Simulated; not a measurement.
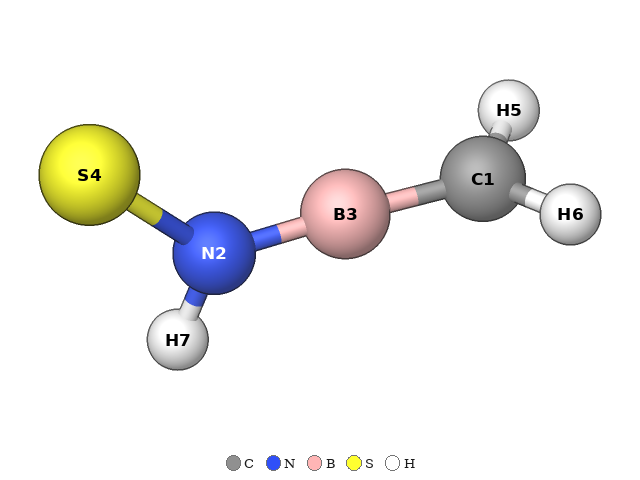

Charge −1, singlet. The computed structure is the end point of a PBE0-D4/def2-TZVPD optimisation. No frequency run is at hand to confirm it as a minimum.

Question: Describe the coordination of atom 3.

Answer: B3 has 2 neighbours (C1 at 1.41, N2 at 1.35 Å); the arrangement is linear.

Question: Describe the coordination of atom 1.

Answer: C1 has 3 neighbours (B3 at 1.41, H5 at 1.09, H6 at 1.09 Å); the arrangement is trigonal planar.

Question: How are the neighbours of atom 2 arranged?

Answer: N2 has 3 neighbours (B3 at 1.35, S4 at 1.77, H7 at 1.01 Å); the arrangement is trigonal planar.

Run time: a run of the PBE0-D4/def2-TZVPD calculation behind this (7 atoms in its input) took 38 s on 2 threads of Arm Neoverse V2. The host was shared, and the program was a development build.
